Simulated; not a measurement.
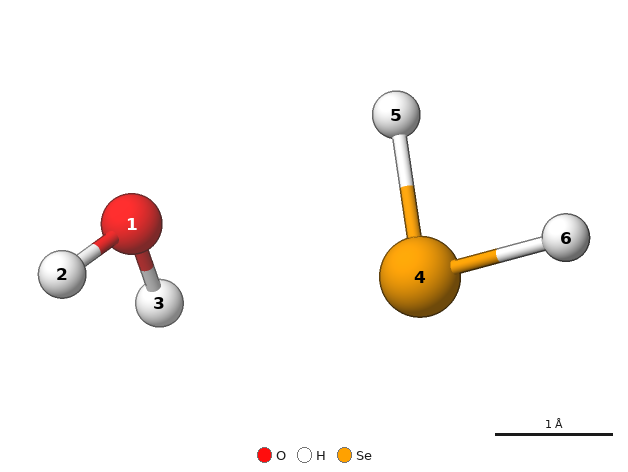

(Drawn from a calculation with the program.)

The atoms are numbered. Geometry: a pair of rigid molecules at a changed separation.

List the bonds and their lengths.

```tsv
bond	length (Å)	order
O1–H2	0.960	single
O1–H3	0.960	single
Se4–H5	1.463	single
Se4–H6	1.470	single
```

The PBE-D4/def2-TZVPPD run behind this (6 atoms in its input) took 1.6 s of wall time on 2 threads of Arm Neoverse V1. The host was shared with other jobs. The program was a development build.
